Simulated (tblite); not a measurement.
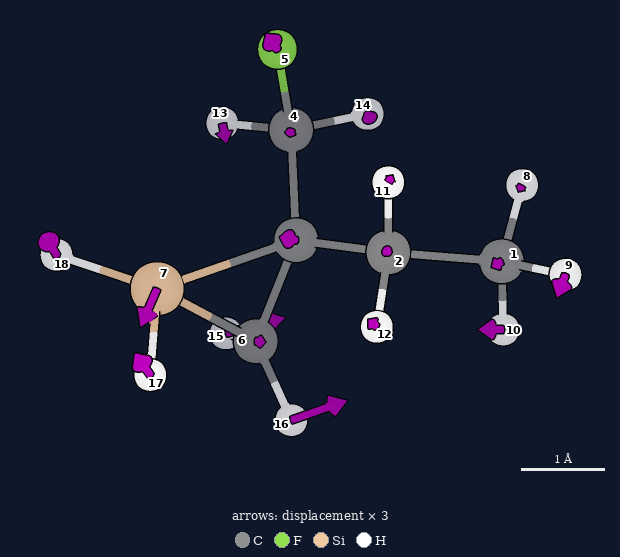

A relaxation of C5H11FSi. The starting structure is drawn; purple arrows show the displacements, magnified 3 times. The two geometries are superimposed by the best rigid fit.

The picture is a ball-and-stick view, seen at a tilt.

The calculation used GFN2-xTB geometry optimisation, gas phase in tblite. 

Question: Which element moves most?

Answer: Hydrogen: up to 0.27 Å, against 0.19 Å for silicon.

Question: What happened in the run?

Answer: The energy falls by 38.5 kJ/mol in 58 geometry steps. An H atom moves most after the best rigid fit: 0.27 Å. By element the largest moves are H 0.27 Å, Si 0.19 Å, F 0.12 Å, C 0.10 Å. Among the contacts that change: H–Si 1.485 → 1.450 Å, C–C 1.507 → 1.538 Å, C–Si 1.871 → 1.899 Å, C–C 1.500 → 1.518 Å. Among the angles between lasting bonds that change: C–Si–H 106.0° → 118.0°, C–Si–H 106.6° → 117.6°, Si–C–H 113.9° → 120.9°. Cost: 0.66 s on 1 thread of Arm Neoverse N1, with other jobs on the host.
